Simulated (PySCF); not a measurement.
# C7H10B2: magnetic properties

Aim: compute the magnetic properties of C7H10B2 (`B1C=CBC(C2CC2)=C1`).

Programs: PySCF 2.14.0, with routines of our own; each step states its level. All values are computed. Atoms count from 0.

## Step 1: The system as given

19 atoms, charge 0, multiplicity 1; geometry from: GFN2-xTB.

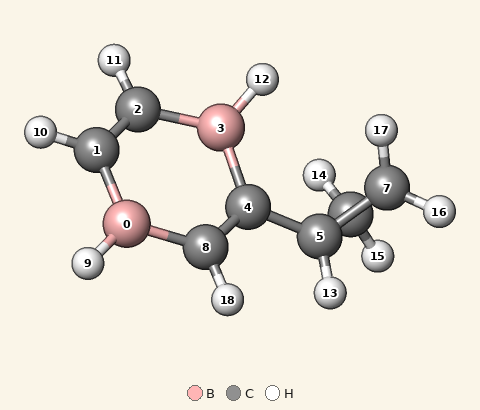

The starting geometry (boron pink, carbon grey, hydrogen white).

## Step 2: Magnetic properties: GIAO BHandHLYP/pcSseg-1

Job settings and geometry (Å):

```
{"job": {"kind": "mag", "xc": "BHandHLYP", "basis": "pcSseg-1", "isotopologues": 0}, "charge": 0, "multiplicity": 1}
B      2.363537     0.554924    -1.069272
C      2.907282    -0.179835     0.191977
C      2.060967    -0.706442     1.097522
B      0.563840    -0.320888     1.041759
C     -0.030188     0.183918    -0.312777
C     -1.478292     0.215052    -0.588036
C     -2.384796    -0.843823    -0.008285
C     -2.476444     0.554327     0.494920
C      0.838180     0.704278    -1.217216
H      3.087999     0.868840    -1.936991
H      3.974893    -0.338226     0.322037
H      2.465241    -1.274919     1.931269
H     -0.043710    -0.252682     2.042931
H     -1.734111     0.569128    -1.582289
H     -1.932692    -1.585765     0.632403
H     -3.180004    -1.225812    -0.630494
H     -3.329973     1.152385     0.212641
H     -2.098318     0.772207     1.480583
H      0.416786     1.162581    -2.110144
```

Method: GIAO BHandHLYP/pcSseg-1 magnetisability, rotational g tensor and spin-rotation constants, non-relativistic, gas phase.

Run with:

```sh
> OMP_NUM_THREADS=1 python excited_run.py task.json out
```

One launch serves the whole session: the jobs run in the order shown.

Output:

```text
coarse grid: 15976 points
cycle   1  E = -322.0545554603  dE =  1.651e+00  |g| = 3.618e-01  |ddm| = 3.870e+00
cycle   2  E = -322.0867193062  dE = -3.216e-02  |g| = 2.260e-01  |ddm| = 6.638e-01
cycle   3  E = -322.0991772243  dE = -1.246e-02  |g| = 7.786e-02  |ddm| = 2.855e-01
cycle   4  E = -322.1004473977  dE = -1.270e-03  |g| = 4.135e-02  |ddm| = 1.034e-01
cycle   5  E = -322.1008997955  dE = -4.524e-04  |g| = 2.647e-03  |ddm| = 4.057e-02
cycle   6  E = -322.1009029730  dE = -3.178e-06  |g| = 1.543e-03  |ddm| = 4.714e-03
final grid: 154592 points
cycle   7  E = -322.1467437370  dE = -2.870e-05  |g| = 4.057e-03  |ddm| = 2.044e-02
cycle   8  E = -322.1467444616  dE = -7.246e-07  |g| = 3.862e-03  |ddm| = 7.408e-03
cycle   9  E = -322.1467483015  dE = -3.840e-06  |g| = 6.146e-04  |ddm| = 3.710e-03
cycle  10  E = -322.1467483971  dE = -9.563e-08  |g| = 2.508e-04  |ddm| = 7.375e-04
cycle  11  E = -322.1467484183  dE = -2.126e-08  |g| = 3.737e-05  |ddm| = 3.221e-04
cycle  12  E = -322.1467484196  dE = -1.249e-09  |g| = 3.302e-05  |ddm| = 7.993e-05
cycle  13  E = -322.1467484201  dE = -5.048e-10  |g| = 7.521e-06  |ddm| = 5.364e-05
converged SCF energy = -322.1467484201

Magnetisability tensor (1e-30 J/T^2)
    -1039.72      -21.29      -66.97
      -21.29    -1228.38     -128.07
      -66.97     -128.07    -1025.35
isotropic -1097.82   principal values   -1299.55  -1057.41   -936.49
isotropic susceptibility -66.112 1e-6 cm^3/mol

Inertial axes            a          b          c
rot. const./GHz      3.9642     1.0650     0.9016
chi total           -62.519    -58.111    -77.706
chi diamagnetic    -431.114  -1245.846  -1459.713
chi paramagnetic    368.595   1187.735   1382.007
quadrupole/D A        2.231     -0.131     -2.100
g nuclear            0.6185     0.5745     0.5774
g electronic        -0.6865    -0.5942    -0.5854
g total             -0.0680    -0.0198    -0.0080

Spin-rotation constants (kHz, H = +C I.J)
atom  isotope        aa         bb         cc
  0    11B        1.506      0.423      0.139
  3    11B        1.460      0.402      0.204
  9     1H       -0.072      0.028     -0.093
 10     1H        0.483     -0.101     -0.105
 11     1H       -0.266      0.101     -0.103
 12     1H       -0.174      0.007     -0.056
 13     1H       -0.352      0.011     -0.106
 14     1H       -0.336     -0.033     -0.092
 15     1H       -0.178     -0.110     -0.055
 16     1H       -0.123     -0.095     -0.080
 17     1H       -0.348     -0.065     -0.053
 18     1H       -0.256      0.103     -0.112
  1    13C*       2.155      0.456      0.116
  2    13C*       1.800      0.548      0.139
  4    13C*       2.268      0.548      0.144
  5    13C*       0.517      0.169      0.147
  6    13C*       0.401      0.114      0.147
  8    13C*       1.628      0.516      0.136
* in the singly substituted isotopologue
```

Wall time 53 s (1 thread of Arm Neoverse V2, shared host); peak memory 1 GiB.

In short:

```csv
quantity,value
magnetisability,-1098·10⁻³⁰ J/T²
molar susceptibility,-66.1·10⁻⁶ cm³/mol
"rotational g (a, b, c)","-0.0680, -0.0198, -0.0080"
```

## Step 3: Magnetic properties: GIAO HSE06/ANO-RCC-VDZP

Settings changed since step 2:

```diff
@@ -1,2 +1,2 @@
-{"job": {"kind": "mag", "xc": "BHandHLYP", "basis": "pcSseg-1", "isotopologues": 0}, "charge": 0, "multiplicity": 1}
+{"job": {"kind": "mag", "xc": "HSE06", "basis": "ANO-RCC-VDZP"}, "charge": 0, "multiplicity": 1}
 B      2.363537     0.554924    -1.069272
```

Level: GIAO HSE06/ANO-RCC-VDZP magnetisability, rotational g tensor and spin-rotation constants, non-relativistic, gas phase.

Output:

```text
coarse grid: 15976 points
cycle   1  E = -322.0434536197  dE =  1.206e+00  |g| = 4.558e-01  |ddm| = 6.074e+00
cycle   2  E = -322.0304070020  dE =  1.305e-02  |g| = 5.143e-01  |ddm| = 1.082e+00
cycle   3  E = -322.1043316399  dE = -7.392e-02  |g| = 8.976e-02  |ddm| = 6.658e-01
cycle   4  E = -322.1053902305  dE = -1.059e-03  |g| = 6.755e-02  |ddm| = 1.651e-01
cycle   5  E = -322.1067297074  dE = -1.339e-03  |g| = 8.195e-03  |ddm| = 7.798e-02
cycle   6  E = -322.1067469962  dE = -1.729e-05  |g| = 3.678e-03  |ddm| = 1.131e-02
cycle   7  E = -322.1067504770  dE = -3.481e-06  |g| = 7.711e-04  |ddm| = 4.235e-03
final grid: 154592 points
cycle   8  E = -322.0960656189  dE = -7.220e-05  |g| = 6.946e-03  |ddm| = 5.612e-02
cycle   9  E = -322.0960584838  dE =  7.135e-06  |g| = 8.602e-03  |ddm| = 1.611e-02
cycle  10  E = -322.0960787230  dE = -2.024e-05  |g| = 1.365e-03  |ddm| = 9.832e-03
cycle  11  E = -322.0960791462  dE = -4.232e-07  |g| = 4.102e-04  |ddm| = 1.920e-03
cycle  12  E = -322.0960791862  dE = -4.005e-08  |g| = 1.460e-04  |ddm| = 5.056e-04
cycle  13  E = -322.0960791914  dE = -5.178e-09  |g| = 5.954e-05  |ddm| = 1.994e-04
cycle  14  E = -322.0960791924  dE = -1.014e-09  |g| = 1.081e-05  |ddm| = 6.819e-05
cycle  15  E = -322.0960791924  dE = -3.570e-11  |g| = 1.966e-06  |ddm| = 1.317e-05
converged SCF energy = -322.0960791924

Magnetisability tensor (1e-30 J/T^2)
     -985.06      -15.59      -64.55
      -15.59    -1158.10     -121.22
      -64.55     -121.22     -976.02
isotropic -1039.73   principal values   -1226.51  -1005.21   -887.45
isotropic susceptibility -62.614 1e-6 cm^3/mol

Inertial axes            a          b          c
rot. const./GHz      3.9642     1.0650     0.9016
chi total           -59.232    -55.200    -73.409
chi diamagnetic    -428.897  -1243.256  -1457.364
chi paramagnetic    369.665   1188.056   1383.955
quadrupole/D A        2.518     -0.480     -2.038
g nuclear            0.6185     0.5745     0.5774
g electronic        -0.6885    -0.5944    -0.5862
g total             -0.0700    -0.0199    -0.0088

Spin-rotation constants (kHz, H = +C I.J)
atom  isotope        aa         bb         cc
  0    11B        1.491      0.413      0.139
  3    11B        1.450      0.397      0.212
  9     1H       -0.062      0.031     -0.094
 10     1H        0.515     -0.098     -0.106
 11     1H       -0.253      0.110     -0.103
 12     1H       -0.160      0.011     -0.052
 13     1H       -0.337      0.015     -0.106
 14     1H       -0.328     -0.030     -0.090
 15     1H       -0.169     -0.108     -0.055
 16     1H       -0.113     -0.092     -0.080
 17     1H       -0.341     -0.062     -0.053
 18     1H       -0.248      0.111     -0.113
  1    13C*       2.081      0.445      0.116
  2    13C*       1.730      0.535      0.141
  4    13C*       2.184      0.541      0.148
  5    13C*       0.518      0.168      0.142
  6    13C*       0.379      0.112      0.140
  8    13C*       1.558      0.508      0.138
* in the singly substituted isotopologue
```

Wall time 3.7 min (1 thread of Arm Neoverse V2, shared host); peak memory 1.1 GiB.

In short:

```csv
quantity,value
magnetisability,-1040·10⁻³⁰ J/T²
molar susceptibility,-62.6·10⁻⁶ cm³/mol
"rotational g (a, b, c)","-0.0700, -0.0199, -0.0088"
```

## Step 4: Magnetic properties: GIAO wB97X/6-31G

Settings changed since step 3:

```diff
@@ -1,2 +1,2 @@
-{"job": {"kind": "mag", "xc": "HSE06", "basis": "ANO-RCC-VDZP"}, "charge": 0, "multiplicity": 1}
+{"job": {"kind": "mag", "xc": "wB97X", "basis": "6-31G", "scf": {"damp": 2.0, "aux": "def2-universal-jfit", "max_cycle": 74}}, "charge": 0, "multiplicity": 1}
 B      2.363537     0.554924    -1.069272
```

Level: GIAO wB97X/6-31G magnetisability, rotational g tensor and spin-rotation constants, non-relativistic, gas phase.

Output:

```text
damping 2.00 in the first 6 cycles
final grid: 154592 points
cycle   1  E = -322.1852646308  dE =  1.970e+00  |g| = 3.011e-01  |ddm| = 4.074e+00
cycle   2  E = -321.6448932663  dE =  5.404e-01  |g| = 9.227e-01  |ddm| = 2.113e+00
cycle   3  E = -301.0160266876  dE =  2.063e+01  |g| = 6.505e+00  |ddm| = 1.621e+01
cycle   4  E = -207.9321413863  dE =  9.308e+01  |g| = 9.484e+00  |ddm| = 3.640e+01
cycle   5  E = -27.2877440044  dE =  1.806e+02  |g| = 8.142e+00  |ddm| = 1.832e+02
cycle   6  E = -30.1594431172  dE = -2.872e+00  |g| = 8.045e+00  |ddm| = 2.609e+02
cycle   7  E = -32.0001130605  dE = -1.841e+00  |g| = 7.621e+00  |ddm| = 2.622e+02
cycle   8  E = -263.0715758059  dE = -2.311e+02  |g| = 9.566e+00  |ddm| = 2.038e+02
cycle   9  E = -321.0420042259  dE = -5.797e+01  |g| = 2.064e+00  |ddm| = 2.609e+01
cycle  10  E = -321.8797947061  dE = -8.378e-01  |g| = 1.089e+00  |ddm| = 3.270e+00
cycle  11  E = -322.1942726476  dE = -3.145e-01  |g| = 3.028e-01  |ddm| = 1.601e+00
cycle  12  E = -322.2202208245  dE = -2.595e-02  |g| = 8.144e-02  |ddm| = 3.495e-01
cycle  13  E = -322.2227005813  dE = -2.480e-03  |g| = 1.587e-02  |ddm| = 1.219e-01
cycle  14  E = -322.2230018729  dE = -3.013e-04  |g| = 1.080e-02  |ddm| = 4.779e-02
cycle  15  E = -322.2230692824  dE = -6.741e-05  |g| = 4.769e-03  |ddm| = 1.920e-02
cycle  16  E = -322.2231047485  dE = -3.547e-05  |g| = 1.780e-03  |ddm| = 1.785e-02
cycle  17  E = -322.2231096903  dE = -4.942e-06  |g| = 8.324e-04  |ddm| = 6.114e-03
cycle  18  E = -322.2231108356  dE = -1.145e-06  |g| = 2.982e-04  |ddm| = 2.979e-03
cycle  19  E = -322.2231110278  dE = -1.921e-07  |g| = 6.749e-05  |ddm| = 1.667e-03
cycle  20  E = -322.2231110334  dE = -5.669e-09  |g| = 3.909e-05  |ddm| = 2.320e-04
cycle  21  E = -322.2231110347  dE = -1.239e-09  |g| = 9.507e-06  |ddm| = 1.266e-04
cycle  22  E = -322.2231110348  dE = -1.024e-10  |g| = 3.816e-06  |ddm| = 2.828e-05
converged SCF energy = -322.2231110348

Magnetisability tensor (1e-30 J/T^2)
    -1022.01      -31.50      -58.24
      -31.50    -1267.21     -143.90
      -58.24     -143.90    -1028.44
isotropic -1105.89   principal values   -1343.73  -1033.79   -940.14
isotropic susceptibility -66.598 1e-6 cm^3/mol

Inertial axes            a          b          c
rot. const./GHz      3.9642     1.0650     0.9016
chi total           -61.461    -57.975    -80.358
chi diamagnetic    -428.828  -1243.329  -1457.636
chi paramagnetic    367.367   1185.354   1377.277
quadrupole/D A        2.244     -0.511     -1.733
g nuclear            0.6185     0.5745     0.5774
g electronic        -0.6842    -0.5930    -0.5834
g total             -0.0657    -0.0186    -0.0060

Spin-rotation constants (kHz, H = +C I.J)
atom  isotope        aa         bb         cc
  0    11B        1.363      0.380      0.113
  3    11B        1.318      0.361      0.181
  9     1H       -0.068      0.029     -0.098
 10     1H        0.454     -0.100     -0.110
 11     1H       -0.270      0.095     -0.107
 12     1H       -0.167      0.008     -0.057
 13     1H       -0.379      0.005     -0.111
 14     1H       -0.364     -0.038     -0.097
 15     1H       -0.200     -0.117     -0.060
 16     1H       -0.145     -0.101     -0.086
 17     1H       -0.376     -0.070     -0.058
 18     1H       -0.263      0.093     -0.115
  1    13C*       1.894      0.409      0.090
  2    13C*       1.615      0.483      0.111
  4    13C*       2.014      0.485      0.120
  5    13C*       0.442      0.138      0.118
  6    13C*       0.306      0.089      0.125
  8    13C*       1.462      0.459      0.113
* in the singly substituted isotopologue
```

It took 35 s on 1 thread of Arm Neoverse V2, shared host; peak memory 0.56 GiB.

The run ended normally, but its values are not to be used for the molecule: the fitting basis def2-universal-jfit is not made for Coulomb and exchange fitting here.

## Step 5: The levels compared

```csv
level,ξ (10⁻³⁰ J/T²),g(a),g(b),gap (eV),functions,time
GIAO BHandHLYP/pcSseg-1,-1098,-0.0680,-0.0198,5.56,203,53 s
GIAO HSE06/ANO-RCC-VDZP,-1040,-0.0700,-0.0199,2.95,176,3.7 min
```

## Step 6: Summary of results

```
                                                quantity                               value
       magnetisability (step 2, GIAO BHandHLYP/pcSseg-1)                    -1098·10⁻³⁰ J/T²
  molar susceptibility (step 2, GIAO BHandHLYP/pcSseg-1)                  -66.1·10⁻⁶ cm³/mol
rotational g (a, b, c) (step 2, GIAO BHandHLYP/pcSseg-1)           -0.0680, -0.0198, -0.0080
                         magnetisability over the levels           -1098 to -1040·10⁻³⁰ J/T²
                                                    runs  0 failed, 1 ended on unsound input
```

In words: The magnetisability spreads by 5.4 % over 2 levels, from GIAO BHandHLYP/pcSseg-1 (53 s) to GIAO HSE06/ANO-RCC-VDZP (3.7 min); the runs took 53 s to 3.7 min. Two levels can agree by chance, so this spread shows no convergence. Vibrational averaging and real surroundings are missing from these values.
